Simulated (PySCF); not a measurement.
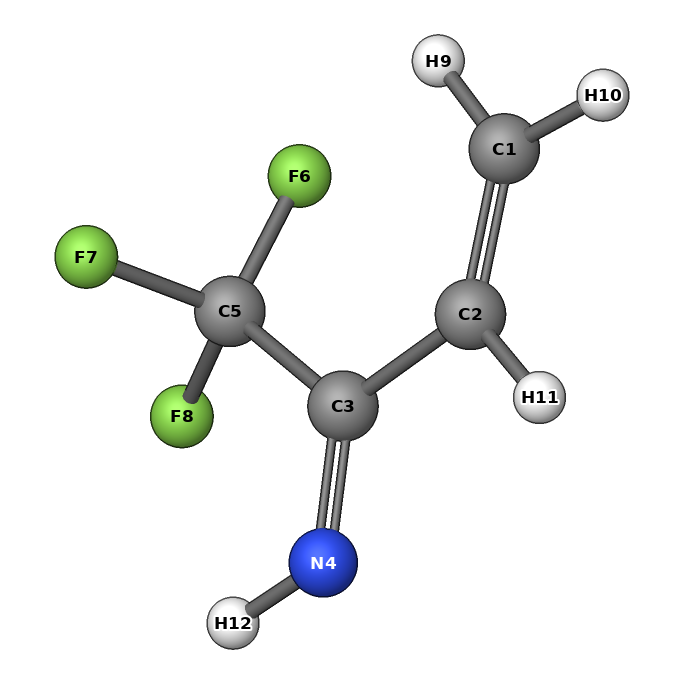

The questions are on isotropic NMR shieldings of the H atoms. Geometry: an image of a reaction path computed with GFN2-xTB, not a minimum. Properties computed with GIAO PBE0/pcSseg-1 NMR shielding, non-relativistic, gas phase (PySCF 2.14.0).

List the isotropic NMR shieldings of the H atoms.

```
atom  σ (ppm)
  H9    24.90
 H10    25.28
 H11    24.84
 H12    19.58
```

Time and hardware: the PBE0/pcSseg-1 NMR shielding run behind this (12 atoms in its input) took 14 s of wall time on one thread of Arm Neoverse V1, with a peak memory of 0.74 GiB. The host was shared, so the time is rough.
